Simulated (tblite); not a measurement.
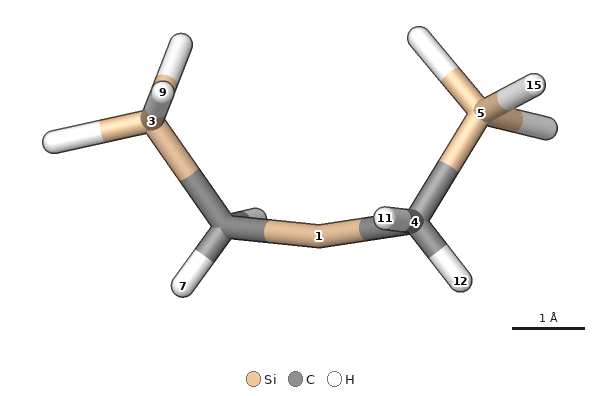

*The structure as given in the input (stick view, seen at a tilt; atoms are numbered from 1 in the order of the input).*

Bond lengths as drawn: C–H 1.01 to 1.04 Å, C–Si 1.82 to 1.85 Å and H–Si 1.40 to 1.43 Å.

C₂H₁₀Si₃: geometry relaxation

System: C₂H₁₀Si₃, SMILES [SiH3]C[Si]C[SiH3].
Method: GFN2-xTB geometry optimisation, gas phase (tblite 0.8.0).

Input file:
```
{"job": {"kind": "relax", "xc": "GFN2-xTB", "basis": "xTB"}, "charge": 0, "multiplicity": 1}
Si    -1.464923     1.038712     0.991332
C     -2.244572     1.850347    -0.471060
Si    -1.162611     3.240125    -1.032113
C     -0.402390     0.258672     2.260653
Si     1.126969    -0.376427     1.509104
H     -2.351508     1.185594    -1.229693
H     -3.150571     2.237762    -0.201807
H     -1.969370     4.345595    -1.411708
H     -0.282426     3.625288     0.007344
H     -0.409309     2.802858    -2.162238
H     -0.159235     0.964695     2.974906
H     -0.917447    -0.511832     2.736421
H      1.633153     0.541038     0.577763
H      0.843388    -1.613946     0.843350
H      2.126407    -0.585356     2.507307
```

The first line tells a small driver script what to run in tblite; the rest is the geometry in Å.

Launch command:
```bash
OMP_NUM_THREADS=1 python <driver script> task.json out
```

Output:
```
step      E/eV     max force
  0    -391.35990    4.864
  1    -392.09587    4.340
  2    -392.84468    2.803
  3    -393.19571    1.351
  4    -393.33585    1.023
  5    -393.46190    0.678
  6    -393.53907    0.909
  7    -393.61865    0.769
  8    -393.66715    0.638
  9    -393.69802    0.609
 10    -393.73075    0.592
 11    -393.75822    0.506
 12    -393.78712    0.352
 13    -393.80842    0.309
 14    -393.82386    0.434
 15    -393.83788    0.440
 16    -393.85213    0.313
 17    -393.86733    0.271
 18    -393.88263    0.298
 19    -393.89625    0.374
 20    -393.90959    0.353
 21    -393.92568    0.356
 22    -393.94628    0.329
 23    -393.96732    0.346
 24    -393.98081    0.328
 25    -393.99080    0.279
 26    -394.00367    0.248
 27    -394.01846    0.431
 28    -394.03845    0.508
 29    -394.06354    0.588
 30    -394.08707    0.401
 31    -394.10612    0.398
 32    -394.12501    0.350
 33    -394.14199    0.332
 34    -394.16084    0.409
 35    -394.18186    0.330
 36    -394.20461    0.381
 37    -394.21996    0.281
 38    -394.23245    0.305
 39    -394.23954    0.206
 40    -394.24619    0.176
 41    -394.25049    0.175
 42    -394.25315    0.163
 43    -394.25545    0.097
 44    -394.25732    0.094
 45    -394.25880    0.081
 46    -394.25978    0.087
 47    -394.26050    0.064
 48    -394.26111    0.069
 49    -394.26173    0.067
 50    -394.26248    0.067
 51    -394.26335    0.073
 52    -394.26419    0.073
 53    -394.26495    0.087
 54    -394.26583    0.107
 55    -394.26704    0.113
 56    -394.26842    0.092
 57    -394.26958    0.076
 58    -394.27050    0.077
 59    -394.27158    0.085
 60    -394.27330    0.125
 61    -394.27555    0.139
 62    -394.27750    0.108
 63    -394.27856    0.070
 64    -394.27922    0.076
 65    -394.28019    0.097
 66    -394.28181    0.111
 67    -394.28380    0.113
 68    -394.28540    0.085
 69    -394.28657    0.092
 70    -394.28769    0.106
 71    -394.28928    0.106
 72    -394.29096    0.091
 73    -394.29189    0.070
 74    -394.29246    0.070
 75    -394.29303    0.066
 76    -394.29380    0.070
 77    -394.29470    0.070
 78    -394.29531    0.055
 79    -394.29584    0.080
 80    -394.29619    0.056
 81    -394.29673    0.042
 82    -394.29709    0.048
 83    -394.29789    0.081
 84    -394.29891    0.101
 85    -394.30025    0.109
 86    -394.30120    0.101
 87    -394.30174    0.124
 88    -394.30328    0.077
 89    -394.30446    0.071
 90    -394.30881    0.143
 91    -394.31074    0.121
 92    -394.31364    0.113
 93    -394.31602    0.108
 94    -394.31774    0.161
 95    -394.32016    0.132
 96    -394.32286    0.089
 97    -394.32480    0.156
 98    -394.32659    0.247
 99    -394.32881    0.178
100    -394.33161    0.142
101    -394.33461    0.120
102    -394.33608    0.118
103    -394.33725    0.073
104    -394.33804    0.084
105    -394.33879    0.057
106    -394.33968    0.076
107    -394.34036    0.047
108    -394.34077    0.064
109    -394.34134    0.060
110    -394.34179    0.047
111    -394.34209    0.036
112    -394.34236    0.033
113    -394.34257    0.027
114    -394.34270    0.028
115    -394.34280    0.026
116    -394.34292    0.030
117    -394.34311    0.032
118    -394.34333    0.029
119    -394.34355    0.024
120    -394.34372    0.031
121    -394.34387    0.035
122    -394.34406    0.031
123    -394.34432    0.038
124    -394.34466    0.045
125    -394.34507    0.065
126    -394.34549    0.060
127    -394.34592    0.053
128    -394.34637    0.054
129    -394.34688    0.068
130    -394.34744    0.097
131    -394.34802    0.062
132    -394.34859    0.063
133    -394.34920    0.066
134    -394.34994    0.109
135    -394.35066    0.111
136    -394.35123    0.067
137    -394.35181    0.083
138    -394.35238    0.073
139    -394.35320    0.084
140    -394.35392    0.072
141    -394.35506    0.083
142    -394.35647    0.097
143    -394.35817    0.150
144    -394.35890    0.171
145    -394.35984    0.131
146    -394.36130    0.079
147    -394.36199    0.058
148    -394.36259    0.050
149    -394.36290    0.052
150    -394.36319    0.035
151    -394.36343    0.035
152    -394.36363    0.034
153    -394.36385    0.043
154    -394.36411    0.038
155    -394.36435    0.031
156    -394.36445    0.026
157    -394.36453    0.017
158    -394.36457    0.014
159    -394.36460    0.013
160    -394.36461    0.012
161    -394.36463    0.008
```

Trajectory as extended XYZ (Å, eV, eV/Å), 15 of the 28 frames kept, from step=0 to step=161:
```
15
Properties=species:S:1:pos:R:3:forces:R:3 step=0 energy=-391.35990
Si   -1.4649    1.0387    0.9913   -4.1820   0.4570   2.4420
C    -2.2446    1.8503   -0.4711    2.7990   0.6860  -0.3180
Si   -1.1626    3.2401   -1.0321    0.1000   0.4090  -0.8020
C    -0.4024    0.2587    2.2607    1.4750  -0.5540  -1.0620
Si    1.1270   -0.3764    1.5091    1.3790  -1.3890   0.1710
H    -2.3515    1.1856   -1.2297   -0.5540  -1.9220  -2.3940
H    -3.1506    2.2378   -0.2018   -2.1810   0.5930   0.8590
H    -1.9694    4.3456   -1.4117   -0.4660   0.7830  -0.2260
H    -0.2824    3.6253    0.0073    0.7410   0.3780   0.9320
H    -0.4093    2.8029   -2.1622    0.5510  -0.2410  -0.6480
H    -0.1592    0.9647    2.9749    0.2850   1.5460   1.3610
H    -0.9174   -0.5118    2.7364   -1.0450  -1.0650   0.6210
H     1.6332    0.5410    0.5778    0.6070   1.1130  -1.0850
H     0.8434   -1.6139    0.8433   -0.1700  -0.6050  -0.3660
H     2.1264   -0.5854    2.5073    0.6590  -0.1870   0.5160
15
Properties=species:S:1:pos:R:3:forces:R:3 step=12 energy=-393.78712
Si   -2.1105    1.0390    1.4039    0.1850  -0.0520   0.0060
C    -2.2048    1.8306   -0.3860   -0.1530  -0.2260   0.0180
Si   -1.0970    3.2309   -1.0391    0.0880   0.0010   0.1610
C    -0.4509    0.2900    2.1768   -0.2520   0.1590   0.0200
Si    1.1688   -0.3748    1.4353   -0.1260   0.1830  -0.2240
H    -2.2529    1.0448   -1.1591    0.0730   0.0780   0.3360
H    -3.2158    2.2715   -0.3740    0.1450  -0.2050  -0.0450
H    -1.9197    4.3676   -1.4354   -0.1590   0.1410  -0.0460
H    -0.2186    3.6991    0.0237    0.1880   0.0280   0.1760
H    -0.3215    2.8479   -2.2088    0.1420  -0.1660  -0.0980
H    -0.1468    1.0317    2.9323   -0.1480  -0.0420  -0.1540
H    -0.8369   -0.5569    2.7650   -0.0110   0.1640   0.0000
H     1.7481    0.5691    0.4913    0.0230   0.1490  -0.1710
H     0.9105   -1.6575    0.8066   -0.1170  -0.2300  -0.2300
H     2.1636   -0.6297    2.4670    0.1210   0.0180   0.2510
15
Properties=species:S:1:pos:R:3:forces:R:3 step=24 energy=-393.98081
Si   -2.2764    1.0548    1.5380    0.0160   0.0920  -0.1070
C    -2.1254    1.7454   -0.2459    0.1290   0.0290   0.1090
Si   -1.0112    3.1645   -0.8673    0.0240  -0.0840  -0.0220
C    -0.5609    0.3820    2.0790    0.0760   0.0040   0.0540
Si    1.0237   -0.2699    1.2408   -0.0340  -0.0480   0.0220
H    -1.9076    0.8777   -0.8677   -0.0460  -0.0980  -0.1720
H    -3.1417    2.0524   -0.4782   -0.2160  -0.0430  -0.2430
H    -1.8684    4.2626   -1.3361    0.0350  -0.0050   0.0730
H    -0.0647    3.6769    0.1197   -0.0080   0.0080   0.1830
H    -0.2292    2.6749   -2.0043    0.0480  -0.0160  -0.0640
H    -0.2052    1.1987    2.7143    0.0640   0.0070   0.1870
H    -0.8192   -0.4303    2.7643    0.0140   0.0120   0.2270
H     1.6613    0.6483    0.3099   -0.0300   0.2010  -0.1210
H     0.8013   -1.5468    0.5558   -0.1020  -0.0070   0.0050
H     1.9391   -0.4881    2.3772    0.0290  -0.0510  -0.1320
15
Properties=species:S:1:pos:R:3:forces:R:3 step=36 energy=-394.20461
Si   -2.3349    1.1885    1.5753    0.0600  -0.0560   0.2330
C    -2.0432    1.5234   -0.2779    0.2310   0.1840   0.0350
Si   -0.9027    2.9935   -0.6845    0.2130   0.1390  -0.0390
C    -0.5982    0.5640    2.1791    0.0450   0.0580  -0.1190
Si    0.7909   -0.1070    1.0503    0.1080   0.1550  -0.1020
H    -1.6244    0.6278   -0.7210    0.2310  -0.2640  -0.1490
H    -2.9760    1.6868   -0.8040   -0.3420   0.0620   0.0190
H    -1.7093    4.1505   -1.1020    0.0020  -0.0850   0.0140
H    -0.0479    3.4717    0.4262   -0.2030  -0.1680  -0.0740
H    -0.0213    2.5589   -1.7769   -0.0100   0.1200  -0.0100
H    -0.1520    1.4007    2.7304   -0.0530   0.0430  -0.0630
H    -0.7622   -0.1934    2.9500   -0.1160  -0.0570   0.0100
H     1.2886    0.9084    0.0917   -0.1300  -0.1730   0.2030
H     0.4321   -1.3155    0.2869   -0.1180   0.0950   0.1030
H     1.8763   -0.4550    1.9761    0.0820  -0.0530  -0.0620
15
Properties=species:S:1:pos:R:3:forces:R:3 step=48 energy=-394.26111
Si   -2.2951    1.2117    1.5655    0.0150  -0.0110  -0.0030
C    -2.0065    1.4950   -0.3092   -0.0120  -0.0300   0.0190
Si   -0.8854    2.9795   -0.7059   -0.0310   0.0160  -0.0240
C    -0.5795    0.5847    2.2030    0.0350   0.0050   0.0000
Si    0.7904   -0.0910    1.0637   -0.0190  -0.0390   0.0240
H    -1.5789    0.5967   -0.7607    0.0100  -0.0150  -0.0070
H    -2.9770    1.6463   -0.7879    0.0300  -0.0050  -0.0330
H    -1.7049    4.1293   -1.0909   -0.0570   0.0380  -0.0120
H    -0.1179    3.3732    0.4797    0.0340   0.0290   0.0340
H     0.0333    2.6534   -1.7995    0.0120   0.0160  -0.0070
H    -0.1507    1.4277    2.7544    0.0100   0.0110   0.0130
H    -0.7845   -0.1702    2.9690    0.0160   0.0010  -0.0060
H     1.2241    0.9379    0.1131    0.0170  -0.0350   0.0040
H     0.2998   -1.2692    0.3334   -0.0210   0.0150   0.0120
H     1.9484   -0.5019    1.8718   -0.0420   0.0040  -0.0130
15
Properties=species:S:1:pos:R:3:forces:R:3 step=60 energy=-394.27330
Si   -2.2764    1.1958    1.5534   -0.0400   0.0440  -0.0320
C    -1.9621    1.4798   -0.3192   -0.0040  -0.0130   0.0020
Si   -0.9146    3.0203   -0.7090    0.0470  -0.0120   0.0790
C    -0.5605    0.6074    2.2121    0.0550  -0.0220   0.0160
Si    0.7725   -0.1235    1.0682    0.0710   0.0110  -0.0440
H    -1.4876    0.5950   -0.7535    0.0000   0.0480  -0.0050
H    -2.9253    1.5911   -0.8234    0.0100  -0.0450  -0.0070
H    -1.8040    4.1240   -1.0795   -0.0110   0.0210   0.0150
H    -0.1353    3.4293    0.4698   -0.0480   0.0200  -0.0090
H     0.0267    2.7597   -1.7992    0.0010  -0.0050  -0.0580
H    -0.1244    1.4512    2.7547    0.0090   0.0410  -0.0380
H    -0.7587   -0.1399    2.9860   -0.0270  -0.0120   0.0390
H     1.2658    0.8609    0.0904   -0.0570  -0.0790   0.0790
H     0.1866   -1.2771    0.3636    0.0610   0.0210   0.0240
H     1.9128   -0.5710    1.8852   -0.0690  -0.0170  -0.0600
15
Properties=species:S:1:pos:R:3:forces:R:3 step=72 energy=-394.29096
Si   -2.2361    1.2135    1.5198   -0.0070  -0.0110  -0.0180
C    -1.8640    1.4675   -0.3422   -0.0060  -0.0080  -0.0900
Si   -0.9833    3.1153   -0.7061    0.0370  -0.0170   0.0360
C    -0.5276    0.6367    2.2132   -0.0040  -0.0180   0.0090
Si    0.7412   -0.2435    1.0993    0.0470  -0.0100   0.0200
H    -1.2701    0.6436   -0.7506   -0.0210   0.0440   0.0610
H    -2.8070    1.4590   -0.8938   -0.0080   0.0080  -0.0140
H    -1.9899    4.1350   -1.0152   -0.0010   0.0070   0.0020
H    -0.2255    3.5856    0.4653   -0.0250  -0.0450  -0.0360
H    -0.0609    2.9613   -1.8369   -0.0190   0.0260   0.0210
H    -0.0600    1.5239    2.6518    0.0470  -0.0250  -0.0330
H    -0.7351   -0.0204    3.0637    0.0180   0.0140   0.0110
H     1.3058    0.6848    0.1107   -0.0220  -0.0210   0.0230
H     0.0877   -1.3698    0.4121    0.0020   0.0300   0.0140
H     1.8404   -0.7894    1.9083   -0.0370   0.0270  -0.0060
15
Properties=species:S:1:pos:R:3:forces:R:3 step=84 energy=-394.29891
Si   -2.1845    1.1937    1.4617    0.0500  -0.0180   0.0010
C    -1.7635    1.4893   -0.3871    0.0070  -0.0550  -0.0240
Si   -1.0911    3.2383   -0.7145   -0.0550  -0.0430  -0.0730
C    -0.4741    0.6573    2.1920    0.0080   0.0220   0.0280
Si    0.7199   -0.4110    1.1623   -0.0690   0.0120   0.0530
H    -1.0395    0.7525   -0.7460   -0.0020   0.0230   0.0020
H    -2.6650    1.3411   -0.9878    0.0190   0.0530   0.0110
H    -2.2248    4.1438   -0.9420    0.0500  -0.0180   0.0300
H    -0.3354    3.7248    0.4442    0.0190   0.0050   0.0380
H    -0.2058    3.2446   -1.8868   -0.0370   0.0100   0.0380
H     0.0620    1.5656    2.4871   -0.0380   0.0100  -0.0420
H    -0.6721    0.1351    3.1335   -0.0060  -0.0050  -0.0210
H     1.3850    0.4235    0.1595    0.0520   0.0070  -0.0520
H    -0.0324   -1.4824    0.4913    0.0170   0.0010   0.0260
H     1.7369   -1.0128    2.0320   -0.0140  -0.0050  -0.0160
15
Properties=species:S:1:pos:R:3:forces:R:3 step=90 energy=-394.30881
Si   -2.1343    1.1520    1.3980    0.0400  -0.0330   0.0110
C    -1.6603    1.4987   -0.4303    0.0920   0.0960  -0.0510
Si   -1.1969    3.3241   -0.7145    0.0550   0.0150   0.0480
C    -0.4170    0.6968    2.1644   -0.0270  -0.0100  -0.0790
Si    0.6808   -0.5449    1.2243    0.1310   0.0270   0.0160
H    -0.8246    0.8694   -0.7540   -0.0870   0.0140  -0.0090
H    -2.5067    1.2616   -1.0792    0.0300  -0.0280   0.0030
H    -2.4142    4.1331   -0.8343   -0.0040  -0.0390   0.0210
H    -0.4423    3.8228    0.4481   -0.0080  -0.0210  -0.0590
H    -0.3781    3.5084   -1.9239   -0.0580  -0.0530   0.0930
H     0.1546    1.6219    2.2963   -0.0430  -0.0430   0.0240
H    -0.5869    0.3012    3.1720    0.0130   0.0810  -0.0660
H     1.4788    0.1381    0.1899   -0.0560  -0.0440   0.0770
H    -0.1377   -1.5793    0.5768   -0.0410   0.0130   0.0250
H     1.6003   -1.2008    2.1658   -0.0370   0.0270  -0.0540
15
Properties=species:S:1:pos:R:3:forces:R:3 step=102 energy=-394.33608
Si   -2.0510    1.0290    1.2491   -0.0200  -0.0360   0.0240
C    -1.5105    1.5284   -0.5197    0.0530   0.0490  -0.0170
Si   -1.3378    3.4141   -0.6417   -0.0420   0.0300   0.0100
C    -0.3159    0.7840    2.0431    0.0770  -0.0860   0.0250
Si    0.6333   -0.7123    1.3355   -0.0880   0.0280  -0.0030
H    -0.5566    1.0766   -0.7992    0.0360  -0.0670  -0.0040
H    -2.2415    1.1852   -1.2520   -0.0480   0.0310  -0.0360
H    -2.6626    4.0377   -0.5777    0.0010  -0.0290   0.0460
H    -0.5331    3.9037    0.4855   -0.0100   0.0160  -0.0070
H    -0.6822    3.8067   -1.8889    0.0390   0.0100  -0.0520
H     0.2911    1.6867    1.9292   -0.0090  -0.0150  -0.0210
H    -0.4320    0.6366    3.1201   -0.0020   0.0120  -0.0140
H     1.5741   -0.3114    0.2837    0.0000   0.0360   0.0060
H    -0.3337   -1.6513    0.7439    0.0030   0.0060   0.0310
H     1.3740   -1.4104    2.3885    0.0110   0.0140   0.0130
15
Properties=species:S:1:pos:R:3:forces:R:3 step=114 energy=-394.34270
Si   -2.0180    0.9715    1.1926    0.0010   0.0000   0.0080
C    -1.4699    1.5487   -0.5541    0.0000   0.0040   0.0140
Si   -1.3698    3.4430   -0.6241    0.0010   0.0010  -0.0210
C    -0.2846    0.7882    2.0078   -0.0020   0.0120  -0.0060
Si    0.6205   -0.7622    1.3798   -0.0060   0.0030   0.0020
H    -0.5067    1.1181   -0.8400    0.0090   0.0000  -0.0080
H    -2.1929    1.2207   -1.3038   -0.0020  -0.0080  -0.0030
H    -2.7230    3.9877   -0.4755    0.0140  -0.0080   0.0020
H    -0.5517    3.9579    0.4808    0.0140  -0.0080  -0.0010
H    -0.7763    3.8787   -1.8926   -0.0150   0.0190   0.0150
H     0.3340    1.6693    1.8161   -0.0120  -0.0010   0.0100
H    -0.3913    0.7219    3.0929   -0.0090  -0.0030  -0.0180
H     1.5882   -0.4102    0.3338   -0.0160  -0.0080   0.0000
H    -0.3686   -1.6924    0.8148    0.0090  -0.0070   0.0070
H     1.3258   -1.4378    2.4710    0.0140   0.0040   0.0000
15
Properties=species:S:1:pos:R:3:forces:R:3 step=126 energy=-394.34549
Si   -2.0055    0.9559    1.1489   -0.0130   0.0020  -0.0200
C    -1.4454    1.5520   -0.5891    0.0060  -0.0070  -0.0090
Si   -1.3756    3.4481   -0.6121    0.0280   0.0420   0.0260
C    -0.2834    0.7967    1.9882   -0.0130  -0.0170  -0.0200
Si    0.6118   -0.7766    1.4091   -0.0180  -0.0290  -0.0130
H    -0.4778    1.1357   -0.8813    0.0160   0.0090   0.0200
H    -2.1610    1.2307   -1.3486   -0.0170  -0.0110   0.0010
H    -2.7364    3.9485   -0.3927    0.0190   0.0090   0.0250
H    -0.5125    3.9345    0.4758   -0.0400  -0.0110  -0.0430
H    -0.8543    3.9661   -1.8812   -0.0010  -0.0250   0.0070
H     0.3424    1.6667    1.7772    0.0120   0.0250   0.0060
H    -0.3996    0.7593    3.0730   -0.0160  -0.0040  -0.0010
H     1.5513   -0.4734    0.3263    0.0300   0.0180  -0.0160
H    -0.3747   -1.7361    0.8918   -0.0220   0.0000   0.0240
H     1.3364   -1.4049    2.5141    0.0310  -0.0010   0.0140
15
Properties=species:S:1:pos:R:3:forces:R:3 step=138 energy=-394.35238
Si   -2.0244    0.9508    1.0748   -0.0260  -0.0380  -0.0570
C    -1.4304    1.5517   -0.6483    0.0180   0.0180   0.0090
Si   -1.3497    3.4495   -0.5944   -0.0320  -0.0550  -0.0110
C    -0.3288    0.7863    1.9628   -0.0070  -0.0070   0.0280
Si    0.6166   -0.7718    1.4265    0.0150  -0.0240   0.0310
H    -0.4620    1.1318   -0.9344   -0.0110   0.0370   0.0110
H    -2.1404    1.2565   -1.4251    0.0150   0.0150   0.0360
H    -2.6829    3.9290   -0.2140    0.0090   0.0200  -0.0180
H    -0.4054    3.8926    0.4366    0.0290   0.0060  -0.0030
H    -0.9432    4.0164   -1.8823   -0.0030  -0.0020   0.0020
H     0.2982    1.6687    1.8057   -0.0200  -0.0230  -0.0030
H    -0.5043    0.7220    3.0388    0.0230   0.0200   0.0220
H     1.4603   -0.4910    0.2601   -0.0100  -0.0070  -0.0120
H    -0.3546   -1.8188    1.0793   -0.0040   0.0160  -0.0100
H     1.4664   -1.2705    2.5134    0.0030   0.0240  -0.0260
15
Properties=species:S:1:pos:R:3:forces:R:3 step=150 energy=-394.36319
Si   -2.0654    0.8012    0.9410    0.0030  -0.0140  -0.0080
C    -1.4185    1.5686   -0.6976   -0.0050   0.0080   0.0340
Si   -1.3149    3.4592   -0.5575   -0.0300   0.0130  -0.0140
C    -0.4206    0.7414    1.9339   -0.0190   0.0120  -0.0210
Si    0.6316   -0.7701    1.4723    0.0000   0.0040  -0.0010
H    -0.4397    1.1699   -0.9739    0.0250  -0.0050  -0.0110
H    -2.0960    1.3207   -1.5175   -0.0120   0.0010   0.0060
H    -2.5650    3.9575    0.0290   -0.0010  -0.0250   0.0060
H    -0.2074    3.8515    0.3196    0.0220   0.0020   0.0070
H    -1.1176    4.0791   -1.8701    0.0180  -0.0040  -0.0090
H     0.1689    1.6494    1.7844    0.0100   0.0140   0.0130
H    -0.6423    0.6892    3.0023    0.0000   0.0010  -0.0040
H     1.3056   -0.5675    0.1841   -0.0200   0.0030   0.0000
H    -0.2607   -1.9315    1.3590    0.0220   0.0080   0.0090
H     1.6575   -1.0153    2.4906   -0.0130  -0.0180  -0.0080
15
Properties=species:S:1:pos:R:3:forces:R:3 step=161 energy=-394.36463
Si   -2.0772    0.7741    0.9218    0.0010  -0.0010   0.0030
C    -1.4190    1.5621   -0.7016    0.0010   0.0020  -0.0070
Si   -1.2904    3.4500   -0.5509    0.0000   0.0070   0.0040
C    -0.4491    0.7405    1.9408   -0.0020   0.0000  -0.0010
Si    0.6313   -0.7468    1.4667   -0.0020   0.0020  -0.0010
H    -0.4456    1.1541   -0.9863   -0.0020  -0.0030   0.0010
H    -2.1022    1.3314   -1.5224    0.0010  -0.0010   0.0000
H    -2.5220    3.9468    0.0744   -0.0020  -0.0020  -0.0010
H    -0.1532    3.8253    0.2973    0.0010   0.0000   0.0000
H    -1.1160    4.0753   -1.8648    0.0020  -0.0020   0.0020
H     0.1269    1.6615    1.8178   -0.0030   0.0010  -0.0020
H    -0.6859    0.6646    3.0046    0.0010   0.0010   0.0010
H     1.2403   -0.5452    0.1470   -0.0010  -0.0010  -0.0010
H    -0.2248   -1.9378    1.4103   -0.0010   0.0020  -0.0010
H     1.7025   -0.9527    2.4448    0.0060  -0.0020   0.0030
```

Summary:

| quantity | value |
| --- | --- |
| outcome | converged |
| total energy | −394.3646 eV |
| hardware | 1 CPU thread, shared host |
| wall time | 3.1 s |
| peak memory | 0.18 GiB |

Hardware used: one thread of Arm Neoverse V1. The machine was shared with other jobs.
